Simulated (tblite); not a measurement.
**Geometry relaxation of C4H12OSi2 (part 1 of 4)**

- system: C4H12OSi2
- method: GFN2-xTB geometry optimisation, gas phase (tblite 0.8.0)

It belongs to a series of runs on one base structure; here: H on C replaced by OC2H5.

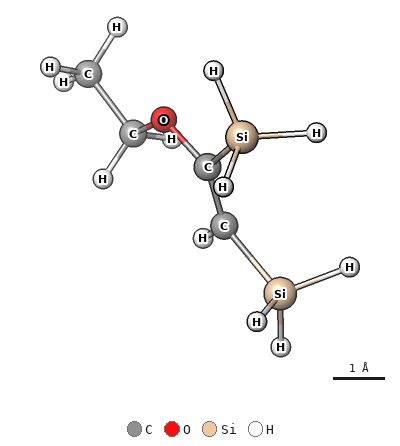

The input geometry (ball-and-stick view, seen at a tilt). Bond lengths as drawn: C–C 1.36 to 1.53 Å, C–H 1.08 to 1.11 Å, C–O 1.40 to 1.42 Å, C–Si 1.84 to 1.90 Å and H–Si 1.48 to 1.50 Å.

### Summary

```tsv
quantity	value
outcome	converged
total energy	−603.3866 eV
hardware	1 CPU thread, shared host
wall time	0.53 s
peak memory	0.18 GiB
```

### Input
```
{"job": {"kind": "relax", "xc": "GFN2-xTB", "basis": "xTB"}, "charge": 0, "multiplicity": 1}
C      3.255900    -0.103800     0.437800
C      1.862000    -0.449600    -0.093500
O      0.935800     0.431900     0.520500
C     -0.420500     0.325500     0.191300
Si    -1.460200     1.611000     1.135100
C     -0.926500    -0.599800    -0.660500
Si    -2.651000    -0.910900    -1.208400
H      3.287500    -0.186200     1.533800
H      4.012700    -0.760400     0.007300
H      3.492800     0.936300     0.201200
H      1.850400    -0.339600    -1.175000
H      1.629300    -1.493000     0.189000
H     -2.474200     0.921200     1.979800
H     -0.597200     2.466100     1.987400
H     -2.176200     2.475600     0.144800
H     -0.268700    -1.304900    -1.138100
H     -3.496600    -1.255600    -0.033200
H     -3.202500     0.287400    -1.868600
H     -2.662500    -2.041900    -2.158300
```

The first line tells a small driver script what to run in tblite; the rest is the geometry in Å.

Run as:
```bash
OMP_NUM_THREADS=1 python <driver script> task.json out
```

### What the program printed
```
step      E/eV     max force
  0    -603.24623    1.411
  1    -603.30339    0.690
  2    -603.32054    0.365
  3    -603.33334    0.357
  4    -603.34917    0.260
  5    -603.35476    0.170
  6    -603.35994    0.152
  7    -603.36232    0.134
  8    -603.36546    0.150
  9    -603.36799    0.135
 10    -603.36994    0.121
 11    -603.37134    0.099
 12    -603.37278    0.125
 13    -603.37432    0.146
 14    -603.37564    0.103
 15    -603.37647    0.071
 16    -603.37703    0.061
 17    -603.37758    0.063
 18    -603.37816    0.066
 19    -603.37869    0.056
 20    -603.37919    0.062
 21    -603.37974    0.059
 22    -603.38039    0.079
 23    -603.38111    0.076
 24    -603.38179    0.071
 25    -603.38243    0.084
 26    -603.38308    0.080
 27    -603.38378    0.057
 28    -603.38442    0.051
 29    -603.38485    0.049
 30    -603.38509    0.047
 31    -603.38527    0.038
 32    -603.38546    0.034
 33    -603.38570    0.037
 34    -603.38594    0.038
 35    -603.38611    0.027
 36    -603.38619    0.020
 37    -603.38624    0.020
 38    -603.38630    0.018
 39    -603.38638    0.021
 40    -603.38647    0.021
 41    -603.38652    0.016
 42    -603.38655    0.010
 43    -603.38657    0.010
 44    -603.38658    0.007
```

### Trajectory as extended XYZ (Å, eV, eV/Å), 43 of the 45 frames kept, from step=0 to step=44
```
19
Properties=species:S:1:pos:R:3:forces:R:3 step=0 energy=-603.24623
C     3.2559   -0.1038    0.4378   -0.0360   0.2840   0.3360
C     1.8620   -0.4496   -0.0935    0.2950  -0.0510   0.8030
O     0.9358    0.4319    0.5205   -0.9420  -0.1360  -0.4170
C    -0.4205    0.3255    0.1913    0.3600  -0.6930  -0.3720
Si   -1.4602    1.6110    1.1351   -0.1570   0.2690   0.0090
C    -0.9265   -0.5998   -0.6605    0.9770   0.7170   0.7230
Si   -2.6510   -0.9109   -1.2084   -1.0900   0.1300   0.1540
H     3.2875   -0.1862    1.5338   -0.0900  -0.1110  -0.3820
H     4.0127   -0.7604    0.0073   -0.1780   0.0910   0.0260
H     3.4928    0.9363    0.2012   -0.0030  -0.1820  -0.0880
H     1.8504   -0.3396   -1.1750   -0.1410  -0.0090  -0.2780
H     1.6293   -1.4930    0.1890   -0.0740   0.1690  -0.1910
H    -2.4742    0.9212    1.9798    0.3000   0.1410  -0.2350
H    -0.5972    2.4661    1.9874   -0.1540  -0.2910  -0.2490
H    -2.1762    2.4756    0.1448    0.2480  -0.3040   0.3020
H    -0.2687   -1.3049   -1.1381    0.5240  -0.0660   0.0170
H    -3.4966   -1.2556   -0.0332    0.1310   0.0490  -0.3080
H    -3.2025    0.2874   -1.8686    0.0000  -0.1490   0.0300
H    -2.6625   -2.0419   -2.1583    0.0280   0.1430   0.1210
19
Properties=species:S:1:pos:R:3:forces:R:3 step=1 energy=-603.30339
C     3.2554   -0.0998    0.4426   -0.0030   0.1100   0.1100
C     1.8662   -0.4503   -0.0820    0.0560   0.1140   0.1300
O     0.9224    0.4299    0.5146   -0.2560  -0.0530  -0.1540
C    -0.4154    0.3156    0.1859    0.2450   0.3150   0.4200
Si   -1.4625    1.6148    1.1352    0.0340   0.0020  -0.1100
C    -0.9125   -0.5895   -0.6502   -0.1470  -0.4970  -0.4550
Si   -2.6666   -0.9090   -1.2062   -0.1820   0.1770   0.2360
H     3.2862   -0.1878    1.5284   -0.0470  -0.0940  -0.0800
H     4.0101   -0.7591    0.0077   -0.2030   0.1160   0.0480
H     3.4928    0.9337    0.1999    0.0180  -0.0340  -0.0900
H     1.8484   -0.3398   -1.1789   -0.0850  -0.0530   0.1320
H     1.6283   -1.4905    0.1863   -0.0670   0.0490  -0.0940
H    -2.4699    0.9232    1.9764    0.2370   0.1070  -0.1850
H    -0.5994    2.4619    1.9838   -0.0940  -0.2250  -0.1880
H    -2.1726    2.4713    0.1491    0.1770  -0.2170   0.2080
H    -0.2613   -1.3058   -1.1378    0.3680   0.0780   0.1090
H    -3.4947   -1.2549   -0.0376   -0.0020   0.0050  -0.1420
H    -3.2025    0.2852   -1.8681   -0.0620  -0.0470  -0.0200
H    -2.6621   -2.0399   -2.1566    0.0140   0.1460   0.1250
19
Properties=species:S:1:pos:R:3:forces:R:3 step=2 energy=-603.32054
C     3.2552   -0.0970    0.4456   -0.0440   0.0530  -0.0080
C     1.8681   -0.4488   -0.0771   -0.0750   0.0870  -0.1020
O     0.9150    0.4286    0.5107    0.1590   0.0590   0.0470
C    -0.4103    0.3179    0.1909   -0.2860  -0.1670  -0.1040
Si   -1.4625    1.6159    1.1336    0.0860  -0.0920  -0.1040
C    -0.9112   -0.5944   -0.6545   -0.0910  -0.0420  -0.0500
Si   -2.6734   -0.9058   -1.2020    0.0930   0.1210   0.1290
H     3.2851   -0.1897    1.5257   -0.0250  -0.0750   0.0850
H     4.0064   -0.7570    0.0085   -0.1660   0.0860   0.0330
H     3.4930    0.9325    0.1982    0.0320   0.0490  -0.0780
H     1.8465   -0.3406   -1.1780   -0.0520  -0.0490   0.2160
H     1.6270   -1.4892    0.1841   -0.0500   0.0270  -0.0500
H    -2.4652    0.9254    1.9727    0.1790   0.0700  -0.1380
H    -0.6014    2.4574    1.9800   -0.0370  -0.1620  -0.1310
H    -2.1690    2.4668    0.1534    0.1130  -0.1380   0.1160
H    -0.2537   -1.3049   -1.1361    0.3590   0.0260   0.0620
H    -3.4943   -1.2547   -0.0409   -0.0950  -0.0210  -0.0160
H    -3.2034    0.2840   -1.8683   -0.0950   0.0120  -0.0400
H    -2.6618   -2.0371   -2.1542   -0.0040   0.1570   0.1340
19
Properties=species:S:1:pos:R:3:forces:R:3 step=3 energy=-603.33334
C     3.2543   -0.0944    0.4472   -0.0950   0.0340  -0.0350
C     1.8681   -0.4465   -0.0756   -0.1110   0.0340  -0.0770
O     0.9132    0.4289    0.5091    0.1380   0.0870   0.0860
C    -0.4126    0.3153    0.1912   -0.2600  -0.1910  -0.1540
Si   -1.4612    1.6150    1.1309    0.1330  -0.1640  -0.0900
C    -0.9111   -0.5969   -0.6568   -0.0040  -0.0360  -0.0160
Si   -2.6763   -0.9019   -1.1974    0.1820   0.0710   0.0250
H     3.2841   -0.1921    1.5255   -0.0190  -0.0440   0.1280
H     4.0013   -0.7543    0.0096   -0.0980   0.0300  -0.0020
H     3.4938    0.9326    0.1959    0.0320   0.0870  -0.0540
H     1.8446   -0.3419   -1.1738   -0.0320  -0.0190   0.1230
H     1.6254   -1.4878    0.1819   -0.0340   0.0280  -0.0190
H    -2.4593    0.9279    1.9682    0.1080   0.0210  -0.0810
H    -0.6033    2.4519    1.9755    0.0250  -0.1050  -0.0770
H    -2.1649    2.4618    0.1580    0.0460  -0.0550   0.0150
H    -0.2429   -1.3040   -1.1341    0.2470   0.0590   0.0690
H    -3.4956   -1.2548   -0.0431   -0.1440  -0.0310   0.0640
H    -3.2056    0.2834   -1.8691   -0.1020   0.0410  -0.0390
H    -2.6617   -2.0328   -2.1505   -0.0110   0.1520   0.1310
19
Properties=species:S:1:pos:R:3:forces:R:3 step=4 energy=-603.34917
C     3.2501   -0.0892    0.4495   -0.1000   0.0100  -0.0030
C     1.8656   -0.4425   -0.0732   -0.1240  -0.0010   0.0120
O     0.9108    0.4311    0.5080   -0.0470   0.0640   0.0740
C    -0.4194    0.3081    0.1896   -0.0160  -0.1360  -0.1300
Si   -1.4555    1.6094    1.1246    0.1510  -0.2030  -0.0600
C    -0.9098   -0.6035   -0.6619    0.1420  -0.0350   0.0280
Si   -2.6773   -0.8942   -1.1902    0.1660   0.0100  -0.0700
H     3.2818   -0.1967    1.5279   -0.0210   0.0250   0.0910
H     3.9914   -0.7498    0.0108   -0.0100  -0.0440  -0.0470
H     3.4956    0.9349    0.1910    0.0010   0.0870   0.0070
H     1.8406   -0.3442   -1.1660   -0.0100   0.0390  -0.0670
H     1.6220   -1.4848    0.1781   -0.0210   0.0060   0.0460
H    -2.4477    0.9320    1.9592   -0.0240  -0.0740   0.0260
H    -0.6052    2.4409    1.9667    0.1390  -0.0130   0.0120
H    -2.1576    2.4529    0.1650   -0.0520   0.0680  -0.1390
H    -0.2207   -1.3006   -1.1290    0.0800   0.0580   0.0380
H    -3.5014   -1.2559   -0.0450   -0.1530  -0.0170   0.1150
H    -3.2115    0.2835   -1.8712   -0.0870   0.0610  -0.0170
H    -2.6618   -2.0222   -2.1414   -0.0160   0.0970   0.0830
19
Properties=species:S:1:pos:R:3:forces:R:3 step=5 energy=-603.35476
C     3.2471   -0.0870    0.4506   -0.0600   0.0060   0.0080
C     1.8628   -0.4408   -0.0720   -0.0870   0.0060   0.0300
O     0.9087    0.4328    0.5085   -0.0780   0.0240   0.0470
C    -0.4215    0.3039    0.1877    0.0780  -0.0650  -0.0720
Si   -1.4511    1.6042    1.1211    0.0900  -0.1310  -0.0440
C    -0.9073   -0.6072   -0.6641    0.1410  -0.0490   0.0160
Si   -2.6755   -0.8909   -1.1881    0.0850   0.0090  -0.0350
H     3.2806   -0.1981    1.5299   -0.0240   0.0520   0.0440
H     3.9872   -0.7486    0.0106   -0.0110  -0.0430  -0.0430
H     3.4962    0.9369    0.1893   -0.0230   0.0480   0.0380
H     1.8389   -0.3444   -1.1640   -0.0100   0.0570  -0.0990
H     1.6203   -1.4835    0.1773   -0.0240   0.0020   0.0680
H    -2.4435    0.9324    1.9561   -0.0530  -0.1000   0.0510
H    -0.6037    2.4363    1.9634    0.1620  -0.0030   0.0230
H    -2.1555    2.4504    0.1656   -0.0500   0.0680  -0.1480
H    -0.2106   -1.2984   -1.1264    0.0470   0.0160   0.0000
H    -3.5058   -1.2565   -0.0442   -0.1050   0.0080   0.0720
H    -3.2151    0.2844   -1.8722   -0.0650   0.0470   0.0050
H    -2.6620   -2.0166   -2.1367   -0.0150   0.0470   0.0390
19
Properties=species:S:1:pos:R:3:forces:R:3 step=6 energy=-603.35994
C     3.2432   -0.0846    0.4518   -0.0080  -0.0020   0.0110
C     1.8584   -0.4386   -0.0704   -0.0100   0.0120   0.0130
O     0.9052    0.4346    0.5098   -0.0330  -0.0240   0.0160
C    -0.4218    0.2989    0.1847    0.1070   0.0220   0.0000
Si   -1.4451    1.5967    1.1167   -0.0250   0.0100  -0.0090
C    -0.9024   -0.6123   -0.6663    0.0790  -0.0570  -0.0120
Si   -2.6723   -0.8872   -1.1861   -0.0220   0.0230   0.0360
H     3.2787   -0.1983    1.5326   -0.0280   0.0720  -0.0170
H     3.9825   -0.7481    0.0097   -0.0350  -0.0180  -0.0210
H     3.4963    0.9397    0.1884   -0.0500  -0.0060   0.0660
H     1.8368   -0.3435   -1.1638   -0.0170   0.0640  -0.0640
H     1.6180   -1.4823    0.1781   -0.0280   0.0140   0.0750
H    -2.4403    0.9307    1.9541   -0.0450  -0.1010   0.0450
H    -0.5988    2.4314    1.9604    0.1500  -0.0260   0.0000
H    -2.1541    2.4490    0.1634   -0.0090   0.0210  -0.1040
H    -0.1992   -1.2963   -1.1241    0.0390  -0.0540  -0.0560
H    -3.5122   -1.2567   -0.0423   -0.0250   0.0450  -0.0040
H    -3.2200    0.2861   -1.8730   -0.0290   0.0180   0.0370
H    -2.6626   -2.0102   -2.1312   -0.0110  -0.0120  -0.0130
19
Properties=species:S:1:pos:R:3:forces:R:3 step=7 energy=-603.36232
C     3.2414   -0.0838    0.4524    0.0080  -0.0050   0.0050
C     1.8562   -0.4375   -0.0698    0.0300   0.0070  -0.0070
O     0.9036    0.4351    0.5109    0.0190  -0.0310   0.0070
C    -0.4204    0.2969    0.1831    0.0610   0.0430   0.0200
Si   -1.4430    1.5937    1.1147   -0.0740   0.0710   0.0150
C    -0.8990   -0.6152   -0.6672    0.0350  -0.0450  -0.0200
Si   -2.6710   -0.8852   -1.1848   -0.0460   0.0220   0.0570
H     3.2775   -0.1971    1.5336   -0.0280   0.0680  -0.0320
H     3.9799   -0.7482    0.0089   -0.0450  -0.0020  -0.0060
H     3.4953    0.9409    0.1893   -0.0550  -0.0210   0.0650
H     1.8357   -0.3419   -1.1647   -0.0220   0.0560  -0.0160
H     1.6165   -1.4816    0.1799   -0.0270   0.0270   0.0620
H    -2.4399    0.9281    1.9541   -0.0180  -0.0820   0.0220
H    -0.5939    2.4289    1.9592    0.1210  -0.0520  -0.0270
H    -2.1538    2.4489    0.1604    0.0200  -0.0130  -0.0640
H    -0.1937   -1.2964   -1.1242    0.0340  -0.0800  -0.0740
H    -3.5154   -1.2560   -0.0414    0.0080   0.0600  -0.0320
H    -3.2227    0.2873   -1.8727   -0.0110   0.0040   0.0510
H    -2.6631   -2.0077   -2.1292   -0.0110  -0.0250  -0.0250
19
Properties=species:S:1:pos:R:3:forces:R:3 step=8 energy=-603.36546
C     3.2390   -0.0828    0.4531    0.0160  -0.0050  -0.0060
C     1.8540   -0.4361   -0.0694    0.0610  -0.0020  -0.0230
O     0.9024    0.4353    0.5127    0.0690  -0.0190   0.0000
C    -0.4179    0.2949    0.1811   -0.0220   0.0450   0.0270
Si   -1.4419    1.5911    1.1125   -0.1000   0.1050   0.0380
C    -0.8937   -0.6197   -0.6686   -0.0130  -0.0150  -0.0210
Si   -2.6698   -0.8824   -1.1821   -0.0380   0.0050   0.0490
H     3.2753   -0.1939    1.5345   -0.0280   0.0470  -0.0310
H     3.9757   -0.7486    0.0077   -0.0410   0.0130   0.0120
H     3.4929    0.9421    0.1920   -0.0490  -0.0190   0.0470
H     1.8338   -0.3385   -1.1662   -0.0250   0.0360   0.0490
H     1.6140   -1.4799    0.1836   -0.0190   0.0390   0.0310
H    -2.4397    0.9228    1.9546    0.0250  -0.0450  -0.0160
H    -0.5847    2.4246    1.9571    0.0700  -0.0870  -0.0650
H    -2.1530    2.4486    0.1549    0.0510  -0.0510  -0.0130
H    -0.1862   -1.2983   -1.1260    0.0070  -0.0850  -0.0740
H    -3.5196   -1.2537   -0.0407    0.0360   0.0690  -0.0470
H    -3.2263    0.2889   -1.8711    0.0110  -0.0100   0.0660
H    -2.6639   -2.0050   -2.1271   -0.0120  -0.0220  -0.0220
19
Properties=species:S:1:pos:R:3:forces:R:3 step=9 energy=-603.36799
C     3.2371   -0.0822    0.4536    0.0150   0.0000  -0.0090
C     1.8530   -0.4350   -0.0693    0.0530  -0.0040  -0.0160
O     0.9024    0.4351    0.5144    0.0640   0.0070  -0.0050
C    -0.4161    0.2938    0.1795   -0.0690   0.0250   0.0210
Si   -1.4426    1.5906    1.1114   -0.0760   0.0780   0.0380
C    -0.8890   -0.6237   -0.6700   -0.0360   0.0160  -0.0140
Si   -2.6691   -0.8801   -1.1792   -0.0020  -0.0170   0.0150
H     3.2728   -0.1901    1.5347   -0.0250   0.0200  -0.0150
H     3.9715   -0.7488    0.0067   -0.0170   0.0170   0.0210
H     3.4899    0.9430    0.1952   -0.0340   0.0000   0.0200
H     1.8316   -0.3349   -1.1668   -0.0220   0.0140   0.0800
H     1.6116   -1.4778    0.1875   -0.0070   0.0360  -0.0010
H    -2.4393    0.9172    1.9548    0.0510  -0.0130  -0.0400
H    -0.5752    2.4192    1.9541    0.0300  -0.1010  -0.0840
H    -2.1515    2.4476    0.1496    0.0590  -0.0630   0.0150
H    -0.1798   -1.3016   -1.1290   -0.0360  -0.0600  -0.0530
H    -3.5227   -1.2504   -0.0408    0.0420   0.0670  -0.0360
H    -3.2294    0.2903   -1.8684    0.0240  -0.0140   0.0720
H    -2.6650   -2.0031   -2.1256   -0.0150  -0.0080  -0.0100
19
Properties=species:S:1:pos:R:3:forces:R:3 step=10 energy=-603.36994
C     3.2359   -0.0816    0.4539    0.0080   0.0090  -0.0030
C     1.8532   -0.4342   -0.0693    0.0140   0.0050   0.0070
O     0.9032    0.4352    0.5156    0.0160   0.0310  -0.0080
C    -0.4156    0.2933    0.1787   -0.0650  -0.0010   0.0100
Si   -1.4444    1.5914    1.1112   -0.0210   0.0110   0.0150
C    -0.8856   -0.6266   -0.6712   -0.0360   0.0360  -0.0040
Si   -2.6687   -0.8786   -1.1767    0.0360  -0.0320  -0.0220
H     3.2703   -0.1867    1.5347   -0.0200  -0.0050   0.0080
H     3.9679   -0.7488    0.0063    0.0150   0.0120   0.0210
H     3.4868    0.9438    0.1981   -0.0170   0.0220  -0.0060
H     1.8295   -0.3316   -1.1661   -0.0130  -0.0040   0.0710
H     1.6095   -1.4754    0.1906    0.0030   0.0190  -0.0220
H    -2.4381    0.9123    1.9544    0.0530   0.0050  -0.0440
H    -0.5669    2.4130    1.9501    0.0120  -0.0910  -0.0790
H    -2.1493    2.4457    0.1455    0.0460  -0.0510   0.0190
H    -0.1757   -1.3051   -1.1323   -0.0780  -0.0190  -0.0200
H    -3.5244   -1.2464   -0.0414    0.0330   0.0570  -0.0090
H    -3.2313    0.2911   -1.8648    0.0300  -0.0080   0.0680
H    -2.6661   -2.0016   -2.1246   -0.0170   0.0030   0.0000
19
Properties=species:S:1:pos:R:3:forces:R:3 step=12 energy=-603.37278
C     3.2347   -0.0800    0.4546   -0.0090   0.0230   0.0180
C     1.8535   -0.4325   -0.0679   -0.0500   0.0260   0.0430
O     0.9034    0.4372    0.5163   -0.0660   0.0390  -0.0020
C    -0.4172    0.2927    0.1785    0.0120  -0.0290  -0.0100
Si   -1.4471    1.5920    1.1110    0.0640  -0.0980  -0.0450
C    -0.8830   -0.6283   -0.6732   -0.0130   0.0280   0.0040
Si   -2.6663   -0.8786   -1.1751    0.0340  -0.0230  -0.0410
H     3.2660   -0.1829    1.5351   -0.0050  -0.0230   0.0300
H     3.9648   -0.7480    0.0071    0.0460   0.0130   0.0200
H     3.4821    0.9462    0.2013    0.0080   0.0350  -0.0280
H     1.8262   -0.3278   -1.1620    0.0020  -0.0140  -0.0040
H     1.6071   -1.4717    0.1931    0.0090  -0.0160  -0.0240
H    -2.4338    0.9063    1.9515    0.0070   0.0000  -0.0090
H    -0.5552    2.4001    1.9407    0.0310  -0.0340  -0.0280
H    -2.1441    2.4407    0.1411    0.0010  -0.0010  -0.0110
H    -0.1756   -1.3102   -1.1373   -0.0950   0.0350   0.0210
H    -3.5246   -1.2381   -0.0424    0.0140   0.0300   0.0340
H    -3.2318    0.2919   -1.8561    0.0270   0.0180   0.0410
H    -2.6686   -1.9999   -2.1235   -0.0170  -0.0080  -0.0080
19
Properties=species:S:1:pos:R:3:forces:R:3 step=13 energy=-603.37432
C     3.2339   -0.0785    0.4554   -0.0160   0.0260   0.0260
C     1.8526   -0.4308   -0.0661   -0.0530   0.0270   0.0390
O     0.9021    0.4395    0.5166   -0.0700   0.0210   0.0030
C    -0.4182    0.2918    0.1783    0.0480  -0.0300  -0.0190
Si   -1.4473    1.5900    1.1098    0.0750  -0.1080  -0.0630
C    -0.8824   -0.6285   -0.6744   -0.0080   0.0080   0.0010
Si   -2.6640   -0.8792   -1.1752   -0.0070  -0.0080  -0.0250
H     3.2633   -0.1814    1.5361    0.0070  -0.0210   0.0280
H     3.9642   -0.7471    0.0082    0.0380   0.0260   0.0250
H     3.4795    0.9485    0.2022    0.0150   0.0230  -0.0260
H     1.8242   -0.3260   -1.1591    0.0070  -0.0130  -0.0370
H     1.6060   -1.4699    0.1937    0.0050  -0.0220  -0.0130
H    -2.4308    0.9031    1.9493   -0.0210  -0.0090   0.0140
H    -0.5479    2.3914    1.9342    0.0440  -0.0040   0.0010
H    -2.1408    2.4374    0.1386   -0.0170   0.0180  -0.0210
H    -0.1783   -1.3123   -1.1397   -0.0670   0.0390   0.0240
H    -3.5240   -1.2322   -0.0423    0.0110   0.0150   0.0440
H    -3.2312    0.2927   -1.8498    0.0230   0.0340   0.0180
H    -2.6706   -1.9991   -2.1232   -0.0150  -0.0230  -0.0190
```

Hardware used: one thread of Arm Neoverse N1. The machine was shared with other jobs.
